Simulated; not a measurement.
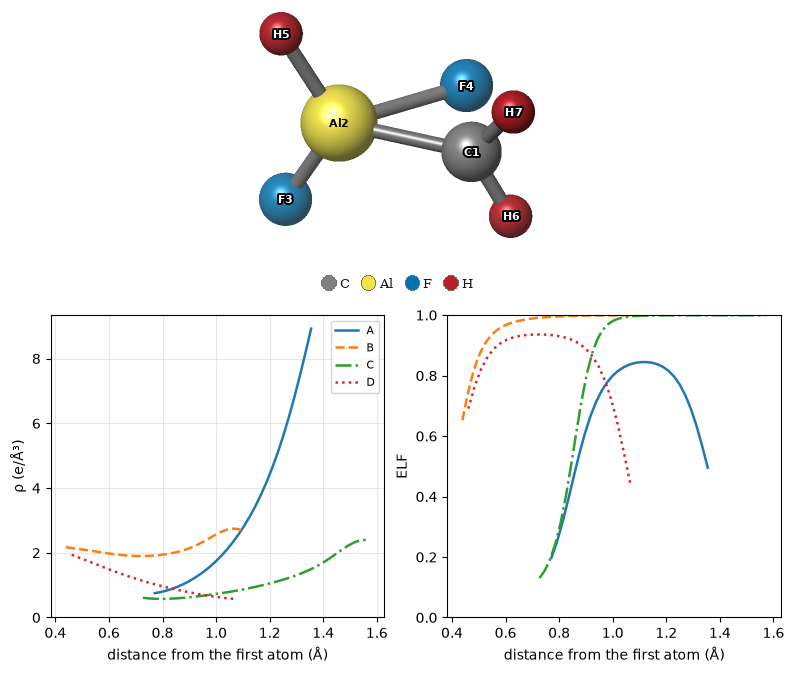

The picture shows: CH$_{3}$AlF$_{2}$. Total electron density and electron localisation function along straight lines between neighbouring atoms. The curves leave out the atomic cores. The structure is drawn too.

Geometry: PBE0-D3(BJ)/def2-SVP.

Level of theory: isolated molecule in a Gaussian basis; Kohn-Sham density functional theory, functional PBE0.

```xyz
7

C     0.6012   -0.2121   -0.5923
Al   -0.7301   -0.4982    0.7906
F    -2.1235    0.4126    0.6967
F     0.8408    0.6772    0.6158
H    -0.5626   -1.5374    1.9577
H     0.4593    0.4777   -1.4337
H     1.5197   -0.8009   -0.7083
```

### Which curve belongs to which contact (Al–F, Al–H, C–Al and C–H)? The first atom named is at distance zero.

Curve A: Al–F (1.67 Å): ρ at the midpoint is about 0.88 e/Å³; the ELF peaks at about 0.85 in the valence shell of F, 0.5 Å from its nucleus, and is about 0.40 at the midpoint. Curve B: C–H (1.10 Å): ρ is about 2 e/Å³ halfway; the ELF climbs to about 1 towards the hydrogen, as it does in any bond to H: a covalent bond by its length. Curve C: Al–H (1.57 Å): the density is about 0.58 e/Å³ at the midpoint; the ELF climbs to about 1 towards the hydrogen. Curve D: C–Al (1.94 Å): ρ is about 0.68 e/Å³ halfway; the ELF peaks at about 0.95 in the valence shell of C, 0.7 Å from its nucleus, and is about 0.80 at the midpoint.

Run time: the run behind this (7 atoms in its input) took 9 s on one thread of Arm Neoverse V1. The command was `dft run input.yaml --threads 1 --pin off --max-ram 2610MiB --events-out events.jsonl --progress --plain --runs-dir runs`. The host was shared, and the program was a development build.
